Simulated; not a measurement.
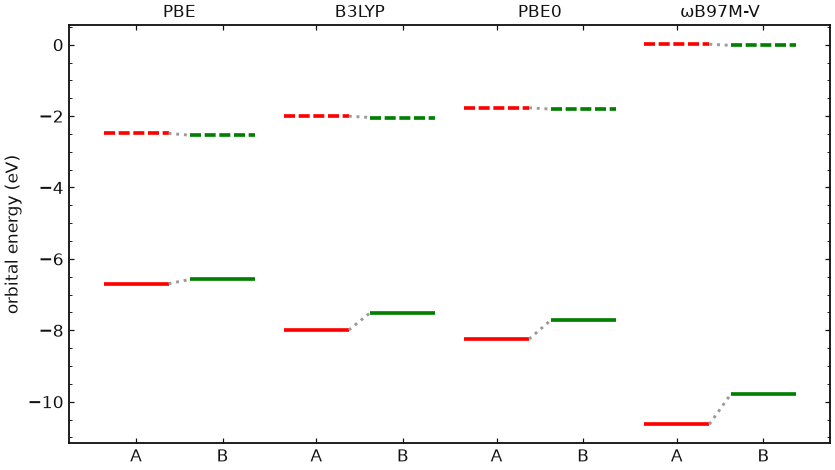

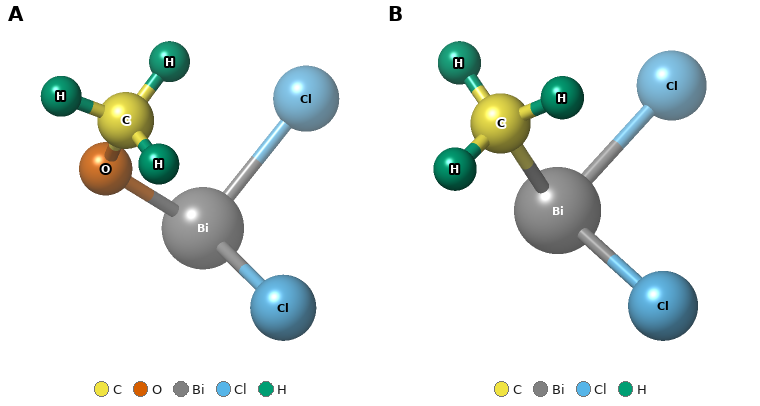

One change: A, CH₃BiCl₂O (SMILES C[O][Bi]([Cl])[Cl]), becomes B, CH₃BiCl₂ (SMILES [CH3][Bi]([Cl])[Cl]). CH₃O (bound through O) on Bi is replaced by CH₃. HOMO (solid) and LUMO (dashed) computed in def2-TZVPP at PBE0-D4/def2-TZVP geometries, both minima by their frequencies, gas phase. Empty levels above zero depend strongly on the basis.

Q: What does the change do to HOMO and LUMO?

A: PBE: the HOMO rises by 0.12 eV, the LUMO falls by 0.05 eV, and the separation goes from 4.21 to 4.04 eV. B3LYP: the HOMO rises by 0.49 eV, the LUMO falls by 0.04 eV, and the separation goes from 5.99 to 5.46 eV. PBE0: the HOMO rises by 0.53 eV, the LUMO falls by 0.03 eV, and the separation goes from 6.47 to 5.91 eV. ωB97M-V: the HOMO rises by 0.85 eV, the LUMO falls by 0.03 eV, and the separation goes from 10.64 to 9.76 eV.

Q: Do the functionals agree on the effect?

A: They agree on the direction for both levels; the HOMO shift lies between 0.12 and 0.85 eV and the LUMO shift between −0.05 and −0.03 eV, while the separations themselves differ by up to 6.4 eV between functionals.

Caveats: core potentials past krypton; spin-orbit coupling is left out, and with Bi it can shift these values; one conformer of each flexible molecule.
